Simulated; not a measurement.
## Ionisation potential and electron affinity of GeS (puckered)

Aim: where the band edges of GeS (puckered) lie below the vacuum, level by level.

Program: an electronic-structure code. Level of theory: density functionals and G0W0, plane waves, PAW, Coulomb interaction cut off across the vacuum. Results are calculated unless marked as measured.

### 1. Set-up

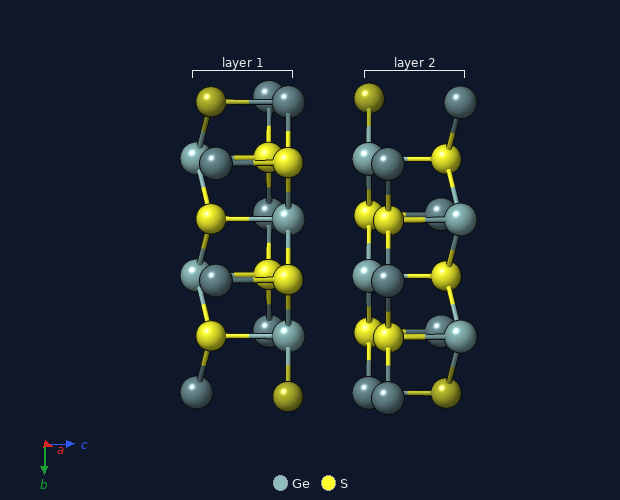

The starting structure, seen from the side, with the c axis across the page (germanium teal, sulfur yellow). 1×2×1 cells are drawn. Some periodic images of atoms are drawn too.

The cell holds 8 atoms: 4 Ge and 4 S. Its edges and angles: a = 4.325 Å, b = 3.682 Å, c = 39.000 Å, α = 90.0°, β = 90.0°, γ = 90.0°. Regions: layer 1, 4 atoms (2 Ge and 2 S); layer 2, 4 atoms (2 Ge and 2 S). Vacuum lies along c.

The structure was relaxed with PBE-D3(BJ). The runs that relaxed it are not among those shown. The default PAW set here is soft_2. Its files were made with PBE. The Coulomb interaction is cut off across the vacuum.

### 2. PBE, 4×6×1 mesh

The cheap functional maps the bands first; the places of the edges decide which points the dearer methods must see.

This step: DFT, PBE, plane waves, PAW.

File input.yaml:

```yaml
crystal:
  lattice:
    - [4.3247791587, 0.0, 0.0]
    - [0.0, 3.6815728735, 0.0]
    - [0.0, 0.0, 39.0]
  atoms:
    - { symbol: Ge, position: [0.1213721527, 0.25, 0.3984705491] }
    - { symbol: Ge, position: [0.6252758821, 0.75, 0.465438222] }
    - { symbol: S, position: [0.4983958021, 0.75, 0.4043389755] }
    - { symbol: S, position: [1.0012918111, 0.25, 0.459036126] }
    - { symbol: Ge, position: [0.8786278473, 0.75, 0.6015294509] }
    - { symbol: Ge, position: [0.3747241179, 0.25, 0.534561778] }
    - { symbol: S, position: [0.5016041979, 0.25, 0.5956610245] }
    - { symbol: S, position: [-0.0012918111, 0.75, 0.540963874] }
  periodic: [true, true, false]
kpoints:
  mp_grid: { grid: [4, 6, 1] }
  band_path:
    path: [[0, 0, 0], [0.5, 0, 0], [0.5, 0.5, 0], [0, 0.5, 0], [0, 0, 0]]
    npoints: 10
hamiltonian:
  xc: pbe
scf:
  occupations: { method: fermi_dirac, width: 0.02 }
  n_extra_bands: 6
output:
  eigenvalues: true
  forces: true
  stress: true
  write_density: true
  write_potential: true
  elf: true
  volumetric_format: npy
```

On the command line:

```sh
$ dft run input.yaml --threads 3 --pin off --max-ram 92160MiB --backend cuda --events-out ev --progress --plain --runs-dir out --devices 1 --max-vram 13GiB
```

Numbers of over 12 decimals in the logs are rounded to 6 here.

Output:

```text
scf.n_extra_bands = 6 over 40 filled bands (N_el = 80.0): the run solves 46 bands
GPUs: using 1 of 1 available (devices: 1).
Engine: dft, x86_64-unknown-linux-gnu
Pseudopotentials: kind: paw
Pseudopotential: Ge, paw, valence charge 14, recommended cutoff 420 eV (normal), Ge.paw
Pseudopotential: S, paw, valence charge 6, recommended cutoff 420 eV (normal), S.paw
Functional definition: PBE
  parameter kappa = 0.804
  parameter beta = 0.066725
  exchange = pbe_x(kappa = kappa, mu = beta*pi^2/3)
  correlation = pbe_c(beta = beta)
device memory: the entry about to start is reckoned to put 6.1 GiB on a device that reports 62.7 GiB free (of which the cap on the GPU budget leaves the run 13.0 GiB)
GPU FFT provider: cuFFT
GPU libraries: cuBLAS 13.8.2, cuFFT 12.4.0, cuSOLVER 12.3.4
Crystal: 8 atoms, lattice volume = 620.958 Å³
Basis set: ecut = 420 eV, 12173 PW (Γ), exchange–correlation on 60×50×540 points (8 copies of the dense FFT grid, shifted against one another)
Bands: 46, of which v1, the nominal top of the filled ones, is band 40 counted from 1 (39 counted from 0)
Symmetry: 4 space group operations
Space group: P21/m (ITA 11), of the structure as read, at distance tolerance 8.5e-5 Å
k-points: 12 of 24
Non-local potential: Ge, projectors of the file, l = 0: 2, l = 1: 2, l = 2: 3, l = 3: 1
Non-local potential: S, projectors of the file, l = 0: 2, l = 1: 2, l = 2: 2
PAW form: soft (Blöchl's): semilocal exchange-correlation on the pseudo side does not see the compensation charge
PAW one-centre angular grid: Ge, 590 points (default); XC on 64 Gauss nodes
PAW one-centre angular grid: S, 110 points (default); XC on 64 Gauss nodes
Initial density: superposition of atomic densities (neutral atoms: chi_scale 0, normalization atom), corrected by the library's trained network
Initial wavefunctions: pseudopotential atomic-orbital guess
GPU buffer pool allocated for 202500 grid points (all kernels)
GPU transforms: local potential and band sums: pruned to the plane-wave sphere, on 30×25×270
Functional: x = pbe(κ = 0.804, μ = 0.219515), c = pbe(β = 0.066725)
SCF iter   1: F=—  HF=-20790.201153 eV  |F-HF|=—  |Δ(HF+E_count)|=         —  Δρ=1.17e-3  dr2=2.99e-2  ethr=1.77e-3  ⟨swp⟩=10.5  Hψ=2641  notcnv=0
preconditioner: auto → Resta (q_TF=auto, 1.939 Å⁻¹)  ε∞=1.6  [insulator: Δε(μ)=1.508 eV  Ē_g=17.790 eV  σ=0.020 eV  W_gap=1.00  n_scr=76 (ndim 8)  ℏωp=13.3 eV  f_vac=0.700  D(μ)=0.00/eV (n_scr^D=0)  ε∞_Penn≈1.6  vacuum switching on, ρ_ref=2.3e-2 e/Å³]
SCF iter   2: F=—  HF=-20790.199005 eV  |F-HF|=—  |Δ(HF+E_count)|=   2.15e-3  Δρ=9.05e-4  dr2=5.15e-2  ethr=3.74e-5  ⟨swp⟩=5.6  Hψ=1656  notcnv=0  defer=22
SCF iter   3: F=—  HF=-20790.193287 eV  |F-HF|=—  |Δ(HF+E_count)|=   5.72e-3  Δρ=3.83e-4  dr2=3.74e-3  ethr=3.74e-5  ⟨swp⟩=3.2  Hψ=761  notcnv=0  defer=22
SCF iter   4: F=—  HF=-20790.193306 eV  |F-HF|=—  |Δ(HF+E_count)|=   1.95e-5  Δρ=1.53e-4  dr2=1.66e-4  ethr=4.68e-6  ⟨swp⟩=2.8  Hψ=742  notcnv=0  defer=22
SCF iter   5: F=—  HF=-20790.193418 eV  |F-HF|=—  |Δ(HF+E_count)|=   1.12e-4  Δρ=5.03e-5  dr2=1.61e-5  ethr=2.07e-7  ⟨swp⟩=3.0  Hψ=871  notcnv=0  defer=22
SCF iter   6: F=—  HF=-20790.193734 eV  |F-HF|=—  |Δ(HF+E_count)|=   3.16e-4  Δρ=1.27e-5  dr2=1.38e-6  ethr=2.01e-8  ⟨swp⟩=3.0  Hψ=1034  notcnv=0  defer=22
SCF iter   7: F=—  HF=-20790.193734 eV  |F-HF|=—  |Δ(HF+E_count)|=   3.19e-7  Δρ=5.07e-6  dr2=1.35e-7  ethr=1.72e-9  ⟨swp⟩=2.7  Hψ=1030  notcnv=0  defer=22
SCF iter   8: F=-20790.193734 eV  HF=-20790.193734 eV  |F-HF|=2.49e-8  |Δ(HF+E_count)|=   2.48e-7  Δρ=2.00e-6  dr2=3.07e-8  ethr=1.25e-10  ⟨swp⟩=20.9  Hψ=5585  notcnv=0
SCF 1 converged in 8 iterations: F = -20790.193734 eV  dr2 = 3.07e-8
  Residual-converged pass: ⟨swp⟩=1.0  Hψ=600  notcnv=0  max |occ|·‖R‖ = 7.0e-9 eV (tolerance 1.0e-8 eV)  dr2=3.07e-8  dr2_onsite=1.83e-8  max |Δocc| = 3.1e-26
[...]
device memory: the entry about to start is reckoned to put 4.5 GiB on a device that reports 64.4 GiB free (of which the cap on the GPU budget leaves the run 13.0 GiB)
NSCF: frozen V_eff on 41 k-points
SCF converged after 8 iterations
Free energy (F): -20790.193734 eV
Harris-Foulkes:  -20790.193734 eV  (|F-HF|=2.49e-8)
Internal energy: -20790.193734 eV  (E = F + TS)
E sigma→0 (E₀):  -20790.193734 eV
Fermi energy:    -4.187806 eV
--- Per-component energies (eV) ---
  E_band       = -1583.876900
  E_kinetic    = 862.072727
  E_local      = -240804.962373  (includes V_loc(G=0)·N_el)
  E_nonlocal   = 1771.273045
  E_hartree    = 119213.158483
  E_xc         = -688.075615
  E_vxc        = -603.557458  (∫ρ·V_xc dr)
  E_paw        = -10460.937408  (= ΣΔE_a)
  E_vpaw       = -1235.055239  (= ΣTr[D̂ρ^β])
  E_aug_tail   = 0.001312  (compensation charges beyond the density's cutoff)
  E_ewald      = 109317.276094
  E_smearing   = -0.000000  (= −TS)
  E_closure    = -0.000000  (closes the sum)
  Σ components = -20790.193734   (vs F -20790.193734, Δ=0.00e0)
--- Forces (eV/Å), atoms counted from 1 ---
  atom   1  Ge     0.00714362     0.00000000    -0.03730315
  atom   2  Ge    -0.01748112     0.00000000     0.00093224
  atom   3  S      0.00804915     0.00000000    -0.02790380
  atom   4  S     -0.01291081     0.00000000     0.01831119
  atom   5  Ge    -0.00714362     0.00000000     0.03730315
  atom   6  Ge     0.01748112     0.00000000    -0.00093224
  atom   7  S     -0.00804915     0.00000000     0.02790380
  atom   8  S      0.01291081     0.00000000    -0.01831119
  max |Σ_I F_I| component: 6.94e-18 eV/Å
--- 2D stress c σ (N/m, compression-positive) ---
        0.837852       0.000000       0.000000
        0.000000       0.850635       0.000000
        0.000000       0.000000       0.000000
  P = ½ c Tr σ = 0.8442 N/m
--- Band table (eV; the first three rows and the last of 12) ---
  k-point 0: bands = [... 36 lower, -6.5088, -6.4181, -5.3112, -4.9465, -3.4238, -2.3459, -2.0965, -2.0328, ... 2 higher]
  k-point 1: bands = [... 36 lower, -6.5090, -6.0290, -5.3286, -5.0989, -3.2182, -2.3664, -1.9046, -1.8978, ... 2 higher]
  k-point 2: bands = [... 36 lower, -6.2779, -5.9126, -5.6206, -5.5663, -3.3867, -3.1258, -2.5887, -2.3633, ... 2 higher]
  k-point 11: bands = [... 36 lower, -6.5333, -6.5333, -6.1445, -6.1445, -1.5902, -1.5902, -1.5481, -1.5481, ... 2 higher]
```

Wall time 8.1 s (1 × NVIDIA H100 80GB HBM3 (shared by 6 runs) with 3 threads of AMD EPYC 7R13 (Zen 3), shared host); peak memory 1.2 GiB; 8.2 s of CPU time.

Numbers from this step:

| Property | Result |
| --- | --- |
| filled bands | 40 |
| gap | 1.523 eV |
| valence top at | Γ |
| conduction bottom at | Γ |
| least direct gap | 1.523 eV |
| cell height | 39.00 Å |
| thickness between outer atoms | 7.919 Å |
| ionisation potential (top face) | 4.947 eV |
| electron affinity (top face) | 3.424 eV |

The gap is direct, at Γ.

The planar mean of the electrostatic potential energy oscillates, so the rows of the table below give means over windows of 1 Å about each position, cut where the curve ends. Its maxima inside the range that stand out by 2 % of the span (Å: eV): -2.6: -3.17, 0.0: -1.55, 2.6: -3.17. Its minima: -3.9: -14.5, -1.4: -14.5, 1.4: -14.5, 3.9: -14.5.

Planar mean of the electrostatic potential energy against height above the sheet's middle; means over each step:

```csv
height above the sheet's middle (Å),planar mean of the electrostatic potential energy (eV)
-8,-4.7e-4
-7,-0.00811
-6,-0.147
-5,-2.66
-4,-12.6
-3,-6.43
-2,-9.74
-1,-10.0
0,-2.25
1,-10.0
2,-9.74
3,-6.43
4,-12.6
5,-2.66
6,-0.147
7,-0.00811
8,-4.7e-4
```

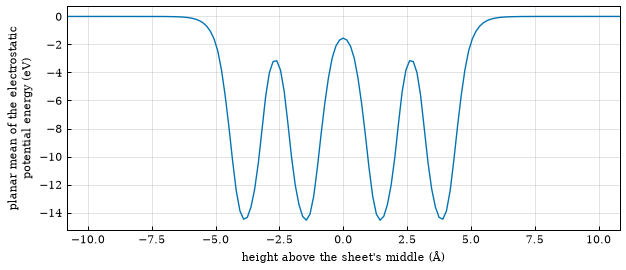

Planar mean of the electrostatic potential energy against height above the sheet's middle.

### 3. HSE06, 4×6×1 mesh

The screened hybrid is the usual rung above semilocal functionals: a quarter of exact exchange, cut off beyond a few ångström.

This step: DFT, HSE06, plane waves, PAW.

input.yaml: that of step 2 with these lines changed.

```diff
@@ -18,8 +18,8 @@
   band_path:
-    path: [[0, 0, 0], [0.5, 0, 0], [0.5, 0.5, 0], [0, 0.5, 0], [0, 0, 0]]
-    npoints: 10
+    path: [[0.0, 0.0, 0.0], [0.5, 0.0, 0.0], [0.5, 0.5, 0.0], [0.0, 0.5, 0.0]]
+    npoints: 1
 hamiltonian:
-  xc: pbe
+  xc: hse06
 scf:
-  occupations: { method: fermi_dirac, width: 0.02 }
+  occupations: { method: fixed }
   n_extra_bands: 6
@@ -27,7 +27 @@
   eigenvalues: true
-  forces: true
-  stress: true
-  write_density: true
-  write_potential: true
-  elf: true
-  volumetric_format: npy
```

Output:

```text
[...]
GPUs: using 1 of 1 available (devices: 1).
[...]
davidson cushion auto → on  (no smearing: the cushion is to keep the highest requested band from converging to the state above it; pin scf.eigensolver.cushion to override)
[...]
GPU FFT provider: cuFFT
GPU libraries: cuBLAS 13.8.2, cuFFT 12.4.0, cuSOLVER 12.3.4
Crystal: 8 atoms, lattice volume = 620.958 Å³
Basis set: ecut = 420 eV, 12173 PW (Γ)
Bands: 46, of which v1, the nominal top of the filled ones, is band 40 counted from 1 (39 counted from 0)
Symmetry: 4 space group operations
[...]
k-points: 12 of 24
[...]
GPU buffer pool allocated for 202500 grid points (all kernels)
[...]
SCF iter   1: F=—  HF=-20790.187339 eV  |F-HF|=—  |Δ(HF+E_count)|=         —  Δρ=1.31e-3  dr2=3.29e-2  ethr=1.77e-3  ⟨swp⟩=8.5  Hψ=2533  notcnv=0
[...]
NSCF: frozen V_eff on 4 k-points
hybrid SCF converged: 2 outer / 11 inner (+5 warm-up), last move |dexx| = 4.83e-6 eV, tail = 2.88e-7 eV
Stability not checked: this state was not tested for a lower state beside it, because the functional holds exact exchange (a hybrid, or Hartree-Fock), whose exchange loop this test does not read (fock_operator; see scf.lower_state_search)
Free energy (F): -20795.228059 eV
Frozen-core exchange: fock
[...]
Internal energy: -20795.228059 eV  (E = F + TS)
E sigma→0 (E₀):  -20795.228059 eV
Fermi energy:    -5.374004 eV
[...]
--- Band table (eV; the first three rows and the last of 12) ---
  k-point 0: bands = [... 36 lower, -7.1583, -7.0120, -5.8202, -5.3904, -3.2018, -2.0679, -1.8009, -1.7489, ... 2 higher]
  k-point 1: bands = [... 36 lower, -7.1238, -6.5459, -5.8372, -5.5462, -2.9722, -2.0742, -1.5754, -1.5343, ... 2 higher]
  k-point 2: bands = [... 36 lower, -6.8560, -6.4208, -6.1277, -6.0118, -3.1768, -2.8806, -2.2749, -2.0631, ... 2 higher]
  k-point 11: bands = [... 36 lower, -7.1682, -7.1682, -6.7465, -6.7465, -1.2349, -1.2349, -1.1978, -1.1978, ... 2 higher]
  the weakly bound empty levels are not read free of the cell's end (exact_exchange)
```

Elapsed: 36 s, on 1 × NVIDIA H100 80GB HBM3 (shared by 6 runs) with 3 threads; peak memory 2 GiB; 60 s of CPU time.

Numbers from this step:

```
gap                             : 2.172 eV
valence top at                  : X
conduction bottom at            : Γ
least direct gap                : 2.189 eV
cell height                     : 39.00 Å
thickness between outer atoms   : 7.919 Å
ionisation potential (top face) : 5.374 eV
electron affinity (top face)    : 3.202 eV
exact-exchange fraction         : 0.25
```

The gap stands +0.65 eV against PBE, and the valence top moves to (0.500, 0.000, 0.000).

### 4. G0W0@PBE, 538 bands, 6×6×1 mesh

G0W0 replaces the xc potential by the self-energy, built once from these orbitals. Only a window of levels is corrected, while the sums run over the empty bands that the input names.

This step: G0W0 on PBE, plane waves, PAW.

input.yaml: that of step 3 with these lines changed.

```diff
@@ -16,12 +16,12 @@
 kpoints:
-  mp_grid: { grid: [4, 6, 1] }
-  band_path:
-    path: [[0.0, 0.0, 0.0], [0.5, 0.0, 0.0], [0.5, 0.5, 0.0], [0.0, 0.5, 0.0]]
-    npoints: 1
+  mp_grid: { grid: [6, 6, 1] }
 hamiltonian:
-  xc: hse06
+  xc: pbe
 scf:
   occupations: { method: fixed }
-  n_extra_bands: 6
-output:
-  eigenvalues: true
+gw:
+  n_empty_bands: 498
+  ecut_chi: 50
+  qp_bands: [v2, c2]
+  qp_kpoints: band_edges
+  screening: { model: contour_deformation }
```

Output:

```text
GPUs: using 1 of 1 available (devices: 1).
[...]
GPU FFT provider: cuFFT
GPU libraries: cuBLAS 13.8.2, cuFFT 12.4.0, cuSOLVER 12.3.4
Crystal: 8 atoms, lattice volume = 620.958 Å³
Basis set: ecut = 420 eV, 12173 PW (Γ)
Bands: 48, of which v1, the nominal top of the filled ones, is band 40 counted from 1 (39 counted from 0)
Symmetry: 4 space group operations
[...]
k-points: 16 of 36
[...]
1    42     -2.3667    -8.4800    -3.4273   -12.5027  0.7549    -1.7625    -1.7713  root
[...]
13    39     -5.4609   -16.5201     1.6379   -14.6665  0.7359    -5.6777    -5.6767  root
    13    40     -5.4051   -16.4124     1.6441   -14.5343  0.7360    -5.6403    -5.6391  root
    13    41     -2.4565    -9.0330    -3.4010   -13.0676  0.7573    -1.8132    -1.8229  root
    13    42     -2.3806    -8.2710    -3.4521   -12.2971  0.7586    -1.7986    -1.8066  root
[key lines of the parts left out:]
SCF converged after 7 iterations
Free energy (F): -20790.187362 eV
Fermi energy:    -4.946307 eV
```

The job ended after 64 s (1 × NVIDIA H100 80GB HBM3 (shared by 6 runs) with 3 threads; peak memory 3.6 GiB; 1.8 min of CPU time).

This step gave:

```yaml
bands_summed: 538
plane_waves_in_the_screening_matrix: 497
g0w0_gap_on_the_mesh: 2.111 eV
k_of_the_valence_top: 0.3333, 0, 0
k_of_the_conduction_bottom: 0, 0, 0
starting_gap_on_the_mesh: 1.522 eV
least_direct_g0w0_gap_on_the_computed_points: 2.117 eV
```

The gap on the mesh goes from 1.52 eV to 2.11 eV, a correction of +0.59 eV, though a band edge has moved to another state.

### 5. G0W0@PBE, 1243 bands, 6×6×1 mesh

Bands and screening cutoff are moved together, since each hides the error of the other.

input.yaml: that of step 4 with these lines changed.

```diff
@@ -21,5 +21,6 @@
   occupations: { method: fixed }
+  convergence: { dr2_threshold: 1.0e-10 }
 gw:
-  n_empty_bands: 498
-  ecut_chi: 50
+  n_empty_bands: 1203
+  ecut_chi: 90.0
   qp_bands: [v2, c2]
```

Output:

```text
GPUs: using 1 of 1 available (devices: 1).
[...]
GPU FFT provider: cuFFT
GPU libraries: cuBLAS 13.8.2, cuFFT 12.4.0, cuSOLVER 12.3.4
Crystal: 8 atoms, lattice volume = 620.958 Å³
Basis set: ecut = 420 eV, 12173 PW (Γ)
Bands: 48, of which v1, the nominal top of the filled ones, is band 40 counted from 1 (39 counted from 0)
Symmetry: 4 space group operations
[...]
k-points: 16 of 36
[...]
1    42     -2.3668    -8.4800    -3.6452   -12.5028  0.7524    -1.9859    -1.9892  root
[...]
13    39     -5.4610   -16.5201     1.3544   -14.6665  0.7316    -5.9660    -5.9602  root
    13    40     -5.4052   -16.4124     1.3628   -14.5343  0.7318    -5.9266    -5.9204  root
    13    41     -2.4566    -9.0330    -3.6254   -13.0676  0.7546    -2.0437    -2.0474  root
    13    42     -2.3807    -8.2711    -3.6562   -12.2972  0.7563    -2.0076    -2.0107  root
[key lines of the parts left out:]
SCF converged after 10 iterations
Free energy (F): -20790.187362 eV
Fermi energy:    -4.946380 eV
```

Wall time 3.1 min (1 × NVIDIA H100 80GB HBM3 (shared by 6 runs) with 3 threads); peak memory 8.8 GiB; 5.5 min of CPU time.

Numbers from this step:

| Item | Value |
| --- | --- |
| bands summed | 1243 |
| plane waves in the screening matrix | 1227 |
| G0W0 gap on the mesh | 2.242 eV |
| k of the valence top | 0.3333, 0, 0 |
| k of the conduction bottom | 0, 0, 0 |
| starting gap on the mesh | 1.522 eV |
| least direct G0W0 gap on the computed points | 2.246 eV |

Against the run with 6×6×1 mesh, 498 empty bands, screening to 50 eV, the gap moves by +0.13 eV.

### 6. Edges on one scale

Energies in eV below the vacuum level of the top face. Times are wall times on 1 × NVIDIA H100 80GB HBM3 (shared by 6 runs) with 3 threads of AMD EPYC 7R13 (Zen 3), shared host, good to a factor of about two.

```csv
level,mesh,ionisation potential,electron affinity,difference,time
PBE,4×6×1,4.95,3.42,1.52,8.1 s
HSE06,4×6×1,5.37,3.20,2.17,36 s
"G0W0@PBE, 538 bands",6×6×1,5.09,2.98,2.11,64 s
"G0W0@PBE, 1243 bands",6×6×1,5.40,3.16,2.24,3.1 min
```

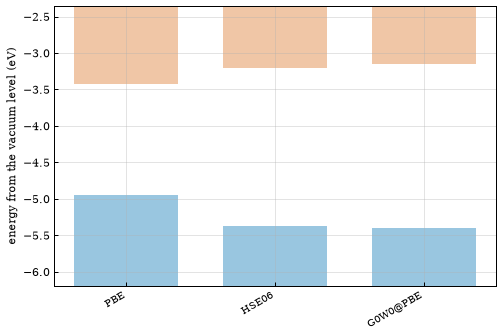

Valence (lower) and conduction (upper) bands against the vacuum level.

### 7. Results

```yaml
pbe: IP 4.95 eV, EA 3.42 eV
hse06: IP 5.37 eV, EA 3.20 eV
g0w0_pbe_1243_bands_short_of_the_band_limit: IP 5.40 eV, EA 3.16 eV
estimated_g0w0_limit: IP 5.63 eV, EA 3.29 eV
known_limits: not at the basis limit; coarse mesh for a sheet; no spin-orbit coupling
```

From 538 to 1243 bands the ionisation potential grows by +0.31 eV while the gap changes by +0.13 eV. A line in one over the bands estimates limits of 5.63 eV and 3.29 eV. Absolute G0W0 levels, the valence edge above all, usually converge more slowly with bands than the gap, and all values hold for this one mesh. The mesh in the plane is coarse for a sheet; gap and any exciton binding can still move on denser ones. The many-body steps are scalar-relativistic: spin-orbit coupling is not in them.

[Paths, hosts, dates, memory and timing lines, banners, echoed tables and standing remarks are left out of the program output.]

[Logs are printed without paths, hosts, clocks, repeated set-up lines and the standing remarks that a program may print on its own settings, such as how far it seeks lower states.]

[Runs of the session that timed out or met a known fault of the program may be left out.]

[Cells called generated may have been cut or substituted from an entry of the Crystallography Open Database or the Materials Project.]

[Hosts, paths, dates, database ids (printed as entryN), source tags and the programs' standing remarks are cut or masked in the printed files.]
